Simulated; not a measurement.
SiH₄ClF: molecular dynamics (part 1 of 5)

- system: SiH₄ClF
- method: RKS B3LYP/def2-SVP

It belongs to a series of runs on one base structure; here: dynamics from the highest image of the converged band.

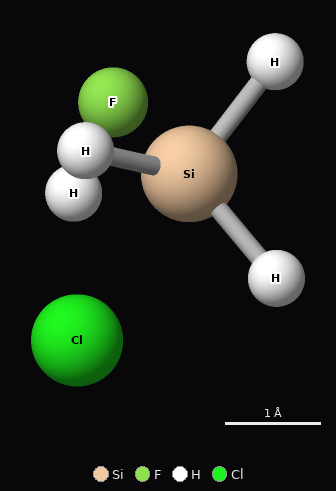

Figure 1. The structure as given in the input (ball-and-stick view, seen at a tilt).

## Input
```yaml
crystal:
  periodic: [false, false, false]
  atoms:
    - { symbol: Si, position_ang: [-0.160849, 0.039533, -0.082868] }
    - { symbol: F, position_ang: [-0.083448, -0.340315, 1.825891] }
    - { symbol: H, position_ang: [1.302416, 0.278569, 0.078344] }
    - { symbol: H, position_ang: [-0.584911, 1.128115, -1.001986] }
    - { symbol: H, position_ang: [-0.426686, -1.318223, -0.603477] }
    - { symbol: Cl, position_ang: [-2.383031, 0.365021, 0.970384] }
    - { symbol: H, position_ang: [-1.134691, -0.152701, 1.910311] }
basis:
  gaussian: { orbitals: def2-SVP }
hamiltonian:
  xc: b3lyp
md:
  timestep: 0.5
  n_steps: 200
  ensemble: nve
  temperature: 300.0
  initial_velocities: maxwell_boltzmann
  seed: 9125
```

Command:
```bash
dft run input.yaml --threads 1 --pin off --max-ram 2048MiB --backend cpu --events-out ev --progress --plain --runs-dir out
```

## The program's output
```
Engine: dft, aarch64-unknown-linux-gnu
Functional definition: B3LYP
  parameter a0 = 0.2
  parameter ax = 0.72
  parameter ac = 0.81
  exchange = (1 - a0 - ax)*slater_x + ax*b88_x + a0*exact_x
  correlation = (1 - ac)*vwn_rpa_c + ac*lyp_c
708 factors; integrals over basis functions are off by at most 3.2e-4 eV
mean field evaluation 1: about -23173.5009 eV, gradient 2.5e1 eV
mean field evaluation 2: about -23172.8474 eV, gradient 3.5e1 eV
mean field evaluation 4: about -23174.6125 eV, gradient 1.3e0 eV
mean field evaluation 8: about -23174.6196 eV, gradient 6.4e-3 eV
mean field -23174.61960017 eV, -851.6515619850 hartree, gradient 4.8e-5 eV, S^2 0.000000; 0 other end points of the search recorded, 0 dependent functions left out
the calculation of the forces begins
reference -23174.61981400 eV, -851.6515698430 hartree; 22, 22 occupied and 48, 48 virtual orbitals, 708 factors
md step     0: t =     0.00 fs  T =   300.0 K  F+E_penalty+E_count = -23174.61960017 eV  E_kin = 0.193890 eV  conserved = -23174.42571017 eV  (21 SCF iters)
these checks for a lower state are left out or cut short: starts, cluster_reference, orbital_swaps, neighbouring_geometries, increment
708 factors; integrals over basis functions are off by at most 3.2e-4 eV
mean field evaluation 16: about -23174.6179 eV, gradient 8.7e-4 eV
mean field -23174.61790006 eV, -851.6514995069 hartree, gradient 8.7e-6 eV, S^2 0.000000; 0 other end points of the search recorded, 0 dependent functions left out
the calculation of the forces begins
reference -23174.61811419 eV, -851.6515073760 hartree; 22, 22 occupied and 48, 48 virtual orbitals, 708 factors
md step     1: t =     0.50 fs  T =   297.4 K  F+E_penalty+E_count = -23174.61790006 eV  E_kin = 0.192196 eV  conserved = -23174.42570360 eV  (22 SCF iters)
[... from here on the SCF iterations and repeated set-up lines of each step are left out, up to the last step ...]
md step     2: t =     1.00 fs  T =   290.0 K  F+E_penalty+E_count = -23174.61307869 eV  E_kin = 0.187401 eV  conserved = -23174.42567739 eV  (22 SCF iters)
md step     3: t =     1.50 fs  T =   278.4 K  F+E_penalty+E_count = -23174.60556865 eV  E_kin = 0.179933 eV  conserved = -23174.42563581 eV  (21 SCF iters)
md step     4: t =     2.00 fs  T =   263.7 K  F+E_penalty+E_count = -23174.59604508 eV  E_kin = 0.170459 eV  conserved = -23174.42558567 eV  (22 SCF iters)
md step     5: t =     2.50 fs  T =   247.2 K  F+E_penalty+E_count = -23174.58532837 eV  E_kin = 0.159796 eV  conserved = -23174.42553281 eV  (21 SCF iters)
md step     6: t =     3.00 fs  T =   230.2 K  F+E_penalty+E_count = -23174.57428134 eV  E_kin = 0.148798 eV  conserved = -23174.42548299 eV  (20 SCF iters)
md step     7: t =     3.50 fs  T =   213.9 K  F+E_penalty+E_count = -23174.56370971 eV  E_kin = 0.138268 eV  conserved = -23174.42544202 eV  (23 SCF iters)
md step     8: t =     4.00 fs  T =   199.4 K  F+E_penalty+E_count = -23174.55427566 eV  E_kin = 0.128862 eV  conserved = -23174.42541377 eV  (23 SCF iters)
md step     9: t =     4.50 fs  T =   187.3 K  F+E_penalty+E_count = -23174.54643625 eV  E_kin = 0.121036 eV  conserved = -23174.42540047 eV  (23 SCF iters)
md step    10: t =     5.00 fs  T =   177.9 K  F+E_penalty+E_count = -23174.54040858 eV  E_kin = 0.115006 eV  conserved = -23174.42540249 eV  (23 SCF iters)
md step    11: t =     5.50 fs  T =   171.4 K  F+E_penalty+E_count = -23174.53616507 eV  E_kin = 0.110747 eV  conserved = -23174.42541836 eV  (23 SCF iters)
md step    12: t =     6.00 fs  T =   167.1 K  F+E_penalty+E_count = -23174.53345909 eV  E_kin = 0.108014 eV  conserved = -23174.42544487 eV  (23 SCF iters)
md step    13: t =     6.50 fs  T =   164.6 K  F+E_penalty+E_count = -23174.53187837 eV  E_kin = 0.106402 eV  conserved = -23174.42547608 eV  (24 SCF iters)
md step    14: t =     7.00 fs  T =   163.1 K  F+E_penalty+E_count = -23174.53092944 eV  E_kin = 0.105421 eV  conserved = -23174.42550798 eV  (24 SCF iters)
md step    15: t =     7.50 fs  T =   161.8 K  F+E_penalty+E_count = -23174.53013045 eV  E_kin = 0.104598 eV  conserved = -23174.42553277 eV  (24 SCF iters)
md step    16: t =     8.00 fs  T =   160.3 K  F+E_penalty+E_count = -23174.52912252 eV  E_kin = 0.103578 eV  conserved = -23174.42554405 eV  (24 SCF iters)
md step    17: t =     8.50 fs  T =   158.2 K  F+E_penalty+E_count = -23174.52776917 eV  E_kin = 0.102232 eV  conserved = -23174.42553701 eV  (24 SCF iters)
md step    18: t =     9.00 fs  T =   155.8 K  F+E_penalty+E_count = -23174.52622907 eV  E_kin = 0.100720 eV  conserved = -23174.42550953 eV  (22 SCF iters)
md step    19: t =     9.50 fs  T =   154.0 K  F+E_penalty+E_count = -23174.52497990 eV  E_kin = 0.099515 eV  conserved = -23174.42546458 eV  (22 SCF iters)
md step    20: t =    10.00 fs  T =   153.7 K  F+E_penalty+E_count = -23174.52476867 eV  E_kin = 0.099359 eV  conserved = -23174.42541008 eV  (22 SCF iters)
md step    21: t =    10.50 fs  T =   156.5 K  F+E_penalty+E_count = -23174.52648115 eV  E_kin = 0.101122 eV  conserved = -23174.42535865 eV  (23 SCF iters)
md step    22: t =    11.00 fs  T =   163.4 K  F+E_penalty+E_count = -23174.53093982 eV  E_kin = 0.105615 eV  conserved = -23174.42532522 eV  (22 SCF iters)
md step    23: t =    11.50 fs  T =   175.4 K  F+E_penalty+E_count = -23174.53867151 eV  E_kin = 0.113349 eV  conserved = -23174.42532278 eV  (22 SCF iters)
md step    24: t =    12.00 fs  T =   192.4 K  F+E_penalty+E_count = -23174.54971015 eV  E_kin = 0.124353 eV  conserved = -23174.42535732 eV  (22 SCF iters)
md step    25: t =    12.50 fs  T =   213.7 K  F+E_penalty+E_count = -23174.56350726 eV  E_kin = 0.138082 eV  conserved = -23174.42542516 eV  (22 SCF iters)
md step    26: t =    13.00 fs  T =   237.5 K  F+E_penalty+E_count = -23174.57899275 eV  E_kin = 0.153479 eV  conserved = -23174.42551334 eV  (22 SCF iters)
md step    27: t =    13.50 fs  T =   261.8 K  F+E_penalty+E_count = -23174.59477907 eV  E_kin = 0.169176 eV  conserved = -23174.42560302 eV  (22 SCF iters)
md step    28: t =    14.00 fs  T =   284.3 K  F+E_penalty+E_count = -23174.60945108 eV  E_kin = 0.183775 eV  conserved = -23174.42567605 eV  (24 SCF iters)
md step    29: t =    14.50 fs  T =   303.5 K  F+E_penalty+E_count = -23174.62185302 eV  E_kin = 0.196134 eV  conserved = -23174.42571895 eV  (24 SCF iters)
md step    30: t =    15.00 fs  T =   318.1 K  F+E_penalty+E_count = -23174.63129971 eV  E_kin = 0.205574 eV  conserved = -23174.42572617 eV  (24 SCF iters)
md step    31: t =    15.50 fs  T =   328.0 K  F+E_penalty+E_count = -23174.63766712 eV  E_kin = 0.211967 eV  conserved = -23174.42569994 eV  (24 SCF iters)
md step    32: t =    16.00 fs  T =   333.8 K  F+E_penalty+E_count = -23174.64136001 eV  E_kin = 0.215711 eV  conserved = -23174.42564853 eV  (23 SCF iters)
md step    33: t =    16.50 fs  T =   336.7 K  F+E_penalty+E_count = -23174.64318237 eV  E_kin = 0.217598 eV  conserved = -23174.42558466 eV  (22 SCF iters)
md step    34: t =    17.00 fs  T =   338.3 K  F+E_penalty+E_count = -23174.64414490 eV  E_kin = 0.218625 eV  conserved = -23174.42552038 eV  (22 SCF iters)
md step    35: t =    17.50 fs  T =   340.1 K  F+E_penalty+E_count = -23174.64525993 eV  E_kin = 0.219791 eV  conserved = -23174.42546884 eV  (22 SCF iters)
md step    36: t =    18.00 fs  T =   343.4 K  F+E_penalty+E_count = -23174.64734633 eV  E_kin = 0.221908 eV  conserved = -23174.42543804 eV  (22 SCF iters)
md step    37: t =    18.50 fs  T =   348.8 K  F+E_penalty+E_count = -23174.65089283 eV  E_kin = 0.225460 eV  conserved = -23174.42543247 eV  (26 SCF iters)
md step    38: t =    19.00 fs  T =   356.7 K  F+E_penalty+E_count = -23174.65599576 eV  E_kin = 0.230546 eV  conserved = -23174.42544993 eV  (24 SCF iters)
md step    39: t =    19.50 fs  T =   366.6 K  F+E_penalty+E_count = -23174.66239918 eV  E_kin = 0.236918 eV  conserved = -23174.42548139 eV  (25 SCF iters)
md step    40: t =    20.00 fs  T =   377.7 K  F+E_penalty+E_count = -23174.66963809 eV  E_kin = 0.244125 eV  conserved = -23174.42551288 eV  (25 SCF iters)
md step    41: t =    20.50 fs  T =   389.5 K  F+E_penalty+E_count = -23174.67725506 eV  E_kin = 0.251725 eV  conserved = -23174.42552996 eV  (25 SCF iters)
md step    42: t =    21.00 fs  T =   401.5 K  F+E_penalty+E_count = -23174.68501692 eV  E_kin = 0.259492 eV  conserved = -23174.42552468 eV  (25 SCF iters)
md step    43: t =    21.50 fs  T =   413.9 K  F+E_penalty+E_count = -23174.69302684 eV  E_kin = 0.267525 eV  conserved = -23174.42550182 eV  (26 SCF iters)
md step    44: t =    22.00 fs  T =   427.3 K  F+E_penalty+E_count = -23174.70164528 eV  E_kin = 0.276168 eV  conserved = -23174.42547761 eV  (25 SCF iters)
md step    45: t =    22.50 fs  T =   442.1 K  F+E_penalty+E_count = -23174.71123395 eV  E_kin = 0.285761 eV  conserved = -23174.42547324 eV  (22 SCF iters)
md step    46: t =    23.00 fs  T =   458.5 K  F+E_penalty+E_count = -23174.72185251 eV  E_kin = 0.296355 eV  conserved = -23174.42549706 eV  (22 SCF iters)
md step    47: t =    23.50 fs  T =   475.9 K  F+E_penalty+E_count = -23174.73312744 eV  E_kin = 0.307587 eV  conserved = -23174.42554040 eV  (22 SCF iters)
md step    48: t =    24.00 fs  T =   493.3 K  F+E_penalty+E_count = -23174.74439871 eV  E_kin = 0.318820 eV  conserved = -23174.42557832 eV  (26 SCF iters)
md step    49: t =    24.50 fs  T =   509.8 K  F+E_penalty+E_count = -23174.75509063 eV  E_kin = 0.329504 eV  conserved = -23174.42558652 eV  (23 SCF iters)
md step    50: t =    25.00 fs  T =   525.3 K  F+E_penalty+E_count = -23174.76508306 eV  E_kin = 0.339529 eV  conserved = -23174.42555424 eV  (23 SCF iters)
md step    51: t =    25.50 fs  T =   540.6 K  F+E_penalty+E_count = -23174.77487867 eV  E_kin = 0.349389 eV  conserved = -23174.42548921 eV  (23 SCF iters)
md step    52: t =    26.00 fs  T =   557.1 K  F+E_penalty+E_count = -23174.78548776 eV  E_kin = 0.360075 eV  conserved = -23174.42541317 eV  (23 SCF iters)
md step    53: t =    26.50 fs  T =   576.7 K  F+E_penalty+E_count = -23174.79809698 eV  E_kin = 0.372745 eV  conserved = -23174.42535205 eV  (23 SCF iters)
md step    54: t =    27.00 fs  T =   600.9 K  F+E_penalty+E_count = -23174.81366460 eV  E_kin = 0.388337 eV  conserved = -23174.42532736 eV  (23 SCF iters)
md step    55: t =    27.50 fs  T =   630.1 K  F+E_penalty+E_count = -23174.83257989 eV  E_kin = 0.407229 eV  conserved = -23174.42535085 eV  (22 SCF iters)
md step    56: t =    28.00 fs  T =   663.9 K  F+E_penalty+E_count = -23174.85447885 eV  E_kin = 0.429057 eV  conserved = -23174.42542154 eV  (22 SCF iters)
md step    57: t =    28.50 fs  T =   700.5 K  F+E_penalty+E_count = -23174.87826148 eV  E_kin = 0.452736 eV  conserved = -23174.42552549 eV  (23 SCF iters)
md step    58: t =    29.00 fs  T =   737.5 K  F+E_penalty+E_count = -23174.90231591 eV  E_kin = 0.476679 eV  conserved = -23174.42563737 eV  (25 SCF iters)
md step    59: t =    29.50 fs  T =   772.4 K  F+E_penalty+E_count = -23174.92492111 eV  E_kin = 0.499195 eV  conserved = -23174.42572575 eV  (25 SCF iters)
md step    60: t =    30.00 fs  T =   803.0 K  F+E_penalty+E_count = -23174.94474913 eV  E_kin = 0.518989 eV  conserved = -23174.42576029 eV  (25 SCF iters)
md step    61: t =    30.50 fs  T =   828.7 K  F+E_penalty+E_count = -23174.96132920 eV  E_kin = 0.535604 eV  conserved = -23174.42572547 eV  (25 SCF iters)
md step    62: t =    31.00 fs  T =   850.4 K  F+E_penalty+E_count = -23174.97527106 eV  E_kin = 0.549639 eV  conserved = -23174.42563254 eV  (25 SCF iters)
md step    63: t =    31.50 fs  T =   870.4 K  F+E_penalty+E_count = -23174.98807465 eV  E_kin = 0.562554 eV  conserved = -23174.42552090 eV  (25 SCF iters)
md step    64: t =    32.00 fs  T =   891.4 K  F+E_penalty+E_count = -23175.00152280 eV  E_kin = 0.576084 eV  conserved = -23174.42543889 eV  (22 SCF iters)
md step    65: t =    32.50 fs  T =   915.2 K  F+E_penalty+E_count = -23175.01693267 eV  E_kin = 0.591514 eV  conserved = -23174.42541886 eV  (22 SCF iters)
md step    66: t =    33.00 fs  T =   942.6 K  F+E_penalty+E_count = -23175.03467764 eV  E_kin = 0.609224 eV  conserved = -23174.42545411 eV  (23 SCF iters)
md step    67: t =    33.50 fs  T =   972.9 K  F+E_penalty+E_count = -23175.05427071 eV  E_kin = 0.628761 eV  conserved = -23174.42550958 eV  (25 SCF iters)
md step    68: t =    34.00 fs  T =  1004.7 K  F+E_penalty+E_count = -23175.07489478 eV  E_kin = 0.649349 eV  conserved = -23174.42554593 eV  (25 SCF iters)
md step    69: t =    34.50 fs  T =  1037.4 K  F+E_penalty+E_count = -23175.09600300 eV  E_kin = 0.670459 eV  conserved = -23174.42554363 eV  (25 SCF iters)
md step    70: t =    35.00 fs  T =  1070.9 K  F+E_penalty+E_count = -23175.11762920 eV  E_kin = 0.692120 eV  conserved = -23174.42550915 eV  (25 SCF iters)
md step    71: t =    35.50 fs  T =  1106.0 K  F+E_penalty+E_count = -23175.14030113 eV  E_kin = 0.714835 eV  conserved = -23174.42546608 eV  (25 SCF iters)
md step    72: t =    36.00 fs  T =  1143.8 K  F+E_penalty+E_count = -23175.16468130 eV  E_kin = 0.739240 eV  conserved = -23174.42544131 eV  (25 SCF iters)
md step    73: t =    36.50 fs  T =  1184.7 K  F+E_penalty+E_count = -23175.19114604 eV  E_kin = 0.765692 eV  conserved = -23174.42545434 eV  (25 SCF iters)
md step    74: t =    37.00 fs  T =  1228.5 K  F+E_penalty+E_count = -23175.21947543 eV  E_kin = 0.793965 eV  conserved = -23174.42551018 eV  (25 SCF iters)
md step    75: t =    37.50 fs  T =  1273.7 K  F+E_penalty+E_count = -23175.24876241 eV  E_kin = 0.823161 eV  conserved = -23174.42560114 eV  (25 SCF iters)
md step    76: t =    38.00 fs  T =  1318.1 K  F+E_penalty+E_count = -23175.27756537 eV  E_kin = 0.851864 eV  conserved = -23174.42570143 eV  (25 SCF iters)
md step    77: t =    38.50 fs  T =  1359.3 K  F+E_penalty+E_count = -23175.30431223 eV  E_kin = 0.878537 eV  conserved = -23174.42577566 eV  (24 SCF iters)
md step    78: t =    39.00 fs  T =  1395.7 K  F+E_penalty+E_count = -23175.32785869 eV  E_kin = 0.902069 eV  conserved = -23174.42578923 eV  (25 SCF iters)
md step    79: t =    39.50 fs  T =  1427.0 K  F+E_penalty+E_count = -23175.34801778 eV  E_kin = 0.922291 eV  conserved = -23174.42572688 eV  (25 SCF iters)
md step    80: t =    40.00 fs  T =  1454.7 K  F+E_penalty+E_count = -23175.36577567 eV  E_kin = 0.940166 eV  conserved = -23174.42560933 eV  (24 SCF iters)
md step    81: t =    40.50 fs  T =  1481.4 K  F+E_penalty+E_count = -23175.38294974 eV  E_kin = 0.957457 eV  conserved = -23174.42549320 eV  (25 SCF iters)
md step    82: t =    41.00 fs  T =  1509.9 K  F+E_penalty+E_count = -23175.40131432 eV  E_kin = 0.975871 eV  conserved = -23174.42544341 eV  (25 SCF iters)
md step    83: t =    41.50 fs  T =  1541.3 K  F+E_penalty+E_count = -23175.42162328 eV  E_kin = 0.996132 eV  conserved = -23174.42549154 eV  (25 SCF iters)
md step    84: t =    42.00 fs  T =  1574.4 K  F+E_penalty+E_count = -23175.44314392 eV  E_kin = 1.017530 eV  conserved = -23174.42561380 eV  (25 SCF iters)
md step    85: t =    42.50 fs  T =  1606.5 K  F+E_penalty+E_count = -23175.46401632 eV  E_kin = 1.038267 eV  conserved = -23174.42574974 eV  (24 SCF iters)
md step    86: t =    43.00 fs  T =  1634.4 K  F+E_penalty+E_count = -23175.48217068 eV  E_kin = 1.056328 eV  conserved = -23174.42584233 eV  (25 SCF iters)
md step    87: t =    43.50 fs  T =  1656.1 K  F+E_penalty+E_count = -23175.49620567 eV  E_kin = 1.070338 eV  conserved = -23174.42586758 eV  (25 SCF iters)
md step    88: t =    44.00 fs  T =  1671.0 K  F+E_penalty+E_count = -23175.50577771 eV  E_kin = 1.079941 eV  conserved = -23174.42583632 eV  (25 SCF iters)
md step    89: t =    44.50 fs  T =  1679.8 K  F+E_penalty+E_count = -23175.51144579 eV  E_kin = 1.085666 eV  conserved = -23174.42577942 eV  (25 SCF iters)
md step    90: t =    45.00 fs  T =  1684.1 K  F+E_penalty+E_count = -23175.51419231 eV  E_kin = 1.088463 eV  conserved = -23174.42572980 eV  (24 SCF iters)
md step    91: t =    45.50 fs  T =  1685.3 K  F+E_penalty+E_count = -23175.51489854 eV  E_kin = 1.089188 eV  conserved = -23174.42571056 eV  (25 SCF iters)
md step    92: t =    46.00 fs  T =  1683.8 K  F+E_penalty+E_count = -23175.51397456 eV  E_kin = 1.088247 eV  conserved = -23174.42572713 eV  (25 SCF iters)
md step    93: t =    46.50 fs  T =  1679.6 K  F+E_penalty+E_count = -23175.51126082 eV  E_kin = 1.085493 eV  conserved = -23174.42576743 eV  (25 SCF iters)
md step    94: t =    47.00 fs  T =  1671.7 K  F+E_penalty+E_count = -23175.50623236 eV  E_kin = 1.080430 eV  conserved = -23174.42580207 eV  (24 SCF iters)
md step    95: t =    47.50 fs  T =  1659.7 K  F+E_penalty+E_count = -23175.49846921 eV  E_kin = 1.072676 eV  conserved = -23174.42579318 eV  (24 SCF iters)
md step    96: t =    48.00 fs  T =  1644.0 K  F+E_penalty+E_count = -23175.48822600 eV  E_kin = 1.062508 eV  conserved = -23174.42571787 eV  (24 SCF iters)
md step    97: t =    48.50 fs  T =  1626.5 K  F+E_penalty+E_count = -23175.47677309 eV  E_kin = 1.051186 eV  conserved = -23174.42558697 eV  (23 SCF iters)
md step    98: t =    49.00 fs  T =  1610.3 K  F+E_penalty+E_count = -23175.46618574 eV  E_kin = 1.040730 eV  conserved = -23174.42545564 eV  (24 SCF iters)
md step    99: t =    49.50 fs  T =  1598.5 K  F+E_penalty+E_count = -23175.45849118 eV  E_kin = 1.033096 eV  conserved = -23174.42539497 eV  (24 SCF iters)
md step   100: t =    50.00 fs  T =  1592.4 K  F+E_penalty+E_count = -23175.45459806 eV  E_kin = 1.029155 eV  conserved = -23174.42544282 eV  (24 SCF iters)
md step   101: t =    50.50 fs  T =  1590.8 K  F+E_penalty+E_count = -23175.45373611 eV  E_kin = 1.028163 eV  conserved = -23174.42557320 eV  (24 SCF iters)
md step   102: t =    51.00 fs  T =  1590.8 K  F+E_penalty+E_count = -23175.45385119 eV  E_kin = 1.028137 eV  conserved = -23174.42571374 eV  (24 SCF iters)
md step   103: t =    51.50 fs  T =  1588.9 K  F+E_penalty+E_count = -23175.45269540 eV  E_kin = 1.026899 eV  conserved = -23174.42579680 eV  (23 SCF iters)
md step   104: t =    52.00 fs  T =  1583.0 K  F+E_penalty+E_count = -23175.44887755 eV  E_kin = 1.023082 eV  conserved = -23174.42579532 eV  (24 SCF iters)
md step   105: t =    52.50 fs  T =  1572.9 K  F+E_penalty+E_count = -23175.44231007 eV  E_kin = 1.016584 eV  conserved = -23174.42572638 eV  (24 SCF iters)
md step   106: t =    53.00 fs  T =  1560.2 K  F+E_penalty+E_count = -23175.43397798 eV  E_kin = 1.008349 eV  conserved = -23174.42562932 eV  (24 SCF iters)
md step   107: t =    53.50 fs  T =  1546.9 K  F+E_penalty+E_count = -23175.42532919 eV  E_kin = 0.999785 eV  conserved = -23174.42554448 eV  (24 SCF iters)
md step   108: t =    54.00 fs  T =  1535.1 K  F+E_penalty+E_count = -23175.41763630 eV  E_kin = 0.992138 eV  conserved = -23174.42549828 eV  (24 SCF iters)
md step   109: t =    54.50 fs  T =  1525.7 K  F+E_penalty+E_count = -23175.41157306 eV  E_kin = 0.986076 eV  conserved = -23174.42549704 eV  (24 SCF iters)
md step   110: t =    55.00 fs  T =  1518.8 K  F+E_penalty+E_count = -23175.40711508 eV  E_kin = 0.981589 eV  conserved = -23174.42552604 eV  (24 SCF iters)
md step   111: t =    55.50 fs  T =  1513.6 K  F+E_penalty+E_count = -23175.40378120 eV  E_kin = 0.978227 eV  conserved = -23174.42555393 eV  (24 SCF iters)
md step   112: t =    56.00 fs  T =  1509.5 K  F+E_penalty+E_count = -23175.40113616 eV  E_kin = 0.975592 eV  conserved = -23174.42554449 eV  (24 SCF iters)
md step   113: t =    56.50 fs  T =  1506.8 K  F+E_penalty+E_count = -23175.39934473 eV  E_kin = 0.973865 eV  conserved = -23174.42547986 eV  (24 SCF iters)
md step   114: t =    57.00 fs  T =  1507.1 K  F+E_penalty+E_count = -23175.39942656 eV  E_kin = 0.974045 eV  conserved = -23174.42538161 eV  (24 SCF iters)
md step   115: t =    57.50 fs  T =  1512.6 K  F+E_penalty+E_count = -23175.40289874 eV  E_kin = 0.977588 eV  conserved = -23174.42531084 eV  (23 SCF iters)
```

The B3LYP/def2-SVP dynamics run behind this (7 atoms in its input) took 5.3 min of wall time on one thread of Arm Neoverse V2, with a peak memory of 0.12 GiB. The host was shared with other jobs. The program was a development build.
